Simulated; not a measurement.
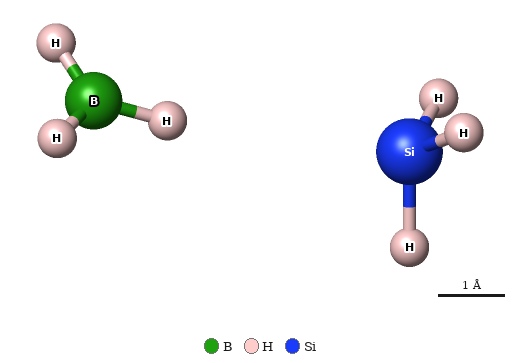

Fig. 1: The structure as given in the input (ball-and-stick view, seen at a tilt).

**Frequency calculation, with input and output: BSiH6**

System: BSiH6, multiplicity 2.
Method: UKS PBE0/def2-SVP.

It belongs to a series of runs on one base structure; here: vibrations at the highest image of the band.

What the program printed
```
Engine: dft, x86_64-unknown-linux-gnu
Functional definition: PBE0
  parameter a = 0.25
  parameter kappa = 0.804
  parameter beta = 0.06672455060314922
  exchange = (1 - a)*pbe_x(kappa = kappa, mu = beta*pi^2/3) + a*exact_x
  correlation = pbe_c(beta = beta)
667 factors; integrals over basis functions are off by at most 4.8e-4 eV
mean field evaluation 1: about -8640.0956 eV, gradient 8.5e0 eV
mean field evaluation 2: about -8640.6114 eV, gradient 4.3e0 eV
mean field evaluation 4: about -8640.7566 eV, gradient 9.1e-2 eV
mean field evaluation 8: about -8640.7646 eV, gradient 2.0e-3 eV
mean field -8640.76455898 eV, -317.5422406219 hartree, gradient 3.6e-5 eV, S^2 0.752430; 0 other end points of the search recorded, 0 dependent functions left out
the calculation of the forces begins
reference -8640.76458949 eV, -317.5422417431 hartree; 13, 12 occupied and 49, 50 virtual orbitals, 667 factors
these checks for a lower state are left out or cut short: stability, starts, cluster_reference, orbital_swaps, neighbouring_geometries, increment
667 factors; integrals over basis functions are off by at most 4.8e-4 eV
mean field evaluation 16: about -8640.7644 eV, gradient 6.4e-2 eV
mean field -8640.76443343 eV, -317.5422360079 hartree, gradient 1.4e-6 eV, S^2 0.752430; 0 other end points of the search recorded, 0 dependent functions left out
[... from here on the field's lines of each further geometry are left out, up to the last ...]
the calculation of the forces begins
reference -8640.76458272 eV, -317.5422414945 hartree; 13, 12 occupied and 49, 50 virtual orbitals, 667 factors
these checks for a lower state are left out or cut short: stability, starts, cluster_reference, orbital_swaps, neighbouring_geometries, increment
667 factors; integrals over basis functions are off by at most 4.8e-4 eV
mean field -8640.76454817 eV, -317.5422402246 hartree, gradient 1.2e-6 eV, S^2 0.752434; 0 other end points of the search recorded, 0 dependent functions left out
the calculation of the forces begins
reference -8640.76457867 eV, -317.5422413457 hartree; 13, 12 occupied and 49, 50 virtual orbitals, 667 factors
WARN: phonons: 3 modes above zero are rigid motions of the cell's bodies and no vibrations: the zero-point energy, free energy, entropy and heat capacity leave them out. With what each would have added to F at 1000 K, by the weight of its row in the mesh: 0.27 cm⁻¹ (-0.677 eV; rigid weight 1.000, of which rotation 0.025), 1.12 cm⁻¹ (-0.554 eV; rigid weight 0.996, of which rotation 0.612), 3.83 cm⁻¹ (-0.448 eV; rigid weight 0.561, of which rotation 0.511). A body is a set of atoms that hang together within twice the van der Waals contact; here: 8 atoms, out of reach of every periodic image. What nothing holds moves and turns at no cost, which is at zero frequency: what stands here is left by the forces on the atoms, the periodic images, the SCF threshold and the grid, and changes its size and its sign with the last two. The forces' share comes down as the geometry is relaxed further. 3 modes above zero would be rigid motions if what is in doubt were free, and are counted in the zero-point energy, free energy, entropy and heat capacity. With what each adds to F at 1000 K, by the weight of its row in the mesh: 13.12 cm⁻¹ (-0.342 eV; rigid weight 1.000, of which rotation 0.993), 25.02 cm⁻¹ (-0.286 eV; rigid weight 1.000, of which rotation 0.985), 30.43 cm⁻¹ (-0.270 eV; rigid weight 1.000, of which rotation 0.124). The body of 8 atoms, out of reach of every periodic image, is 2 pieces, each of atoms that hang together within van der Waals contact, which lie beyond contact and within twice that of one another (atoms 1 and 4, taken in the periodic images in which they do not hang together, stand 3.76 Å apart and are out of reach from 6.44 Å). If the pieces are bound to each other, these are vibrations of the whole and the sums are right; if not, set them further apart, from one another and from their images. Atoms are counted from 0 in the run's list of atoms, and not in a supercell that the run derives from it; the header of the second-order force-constant file, where the run writes one, gives the list as its `site` lines. If the cell is meant as a crystal, declare phonons.rigid_motions: translations: the three translations of the whole cell alone are then left out, and nothing is said of the modes in doubt. The least rigid weight left out is 0.56114 and the largest kept is 0.43225. The rigid motions are mixed with soft vibrations: those modes' frequencies are not settled, nor the sums by as much as one such mode adds.
WARN: phonons: modes at or below zero, which the zero-point energy, F, S and C_V leave out: 3, the lowest at -36.92 cm⁻¹. A minimum has none, and a first-order saddle one
Total energy: -8640.76458949 eV, -317.5422417431 hartree
Atom 0 at    -0.006855    -0.030317    -0.828850 Å, force    -0.000067    -0.000198     0.001609 eV/Å
Atom 1 at    -0.005197    -0.171432     0.369870 Å, force    -0.000018    -0.000503    -0.001655 eV/Å
Atom 2 at     1.037214     0.041382    -1.429237 Å, force     0.000107    -0.000002    -0.000334 eV/Å
Atom 3 at    -1.052516     0.039691    -1.426670 Å, force    -0.000151     0.000143    -0.000309 eV/Å
Atom 4 at     0.019803     0.060748     4.120529 Å, force     0.000421     0.000347     0.000286 eV/Å
Atom 5 at    -0.764807    -1.172020     4.430765 Å, force     0.000028     0.000293    -0.000743 eV/Å
Atom 6 at     1.424300    -0.049899     4.617269 Å, force    -0.000156     0.000051     0.000329 eV/Å
Atom 7 at    -0.651944     1.281849     4.658524 Å, force    -0.000164    -0.000133     0.000816 eV/Å
Dipole moment:     0.000295    -0.000059    -0.005352 e Å
Vibrations: -36.92 -24.89 -9.31 13.12 25.02 30.43 739.67 923.38 923.46 1131.95 1169.26 1170.14 2209.16 2247.10 2247.39 2542.74 2700.43 2704.65 cm⁻¹, zero-point energy 1.288066 eV
```

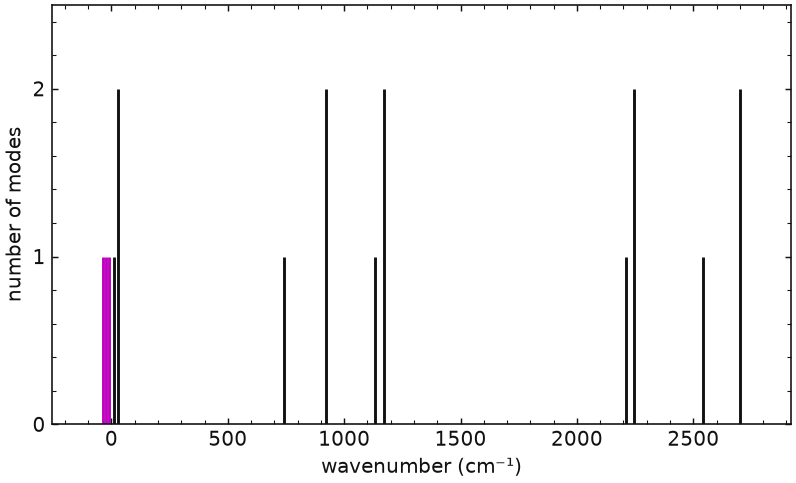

Fig. 2: Harmonic vibrational wavenumbers from the force constants; neighbouring modes closer than 12 cm⁻¹ are counted in one stick, and imaginary ones are drawn at negative wavenumbers. 18 modes from 37i to 2705 cm⁻¹, 3 imaginary beyond 8i (37i, 25i, 9i cm⁻¹): not a minimum.

This output came from the following input.

The input
```yaml
crystal:
  periodic: [false, false, false]
  atoms:
    - { symbol: B, position_ang: [-0.006855, -0.030317, -0.82885] }
    - { symbol: H, position_ang: [-0.005197, -0.171432, 0.36987] }
    - { symbol: H, position_ang: [1.037214, 0.041382, -1.429237] }
    - { symbol: H, position_ang: [-1.052516, 0.039691, -1.42667] }
    - { symbol: Si, position_ang: [0.019803, 0.060748, 4.120529] }
    - { symbol: H, position_ang: [-0.764807, -1.17202, 4.430765] }
    - { symbol: H, position_ang: [1.4243, -0.049899, 4.617269] }
    - { symbol: H, position_ang: [-0.651944, 1.281849, 4.658524] }
magnetization:
  spin_polarized: true
  initial_magnetization: 1
basis:
  gaussian: { orbitals: def2-SVP }
hamiltonian:
  xc: pbe0
phonons: {}
```

Launch command:
```bash
dft run input.yaml --threads 1 --pin off --max-ram 2048MiB --backend cpu --events-out ev --progress --plain --runs-dir out
```

Key numbers

| quantity | value |
| --- | --- |
| outcome | converged |
| total energy | −8640.7646 eV |
| mean-field energy | −8640.7646 eV |
| ⟨S²⟩ | 0.752 |
| largest force (length of the vector) | 0.002 eV/Å |
| hardware | 1 thread of AMD EPYC (Zen 3), 32 GiB of memory available, shared host |
| wall time | 57 s |
| peak memory | 0.15 GiB |
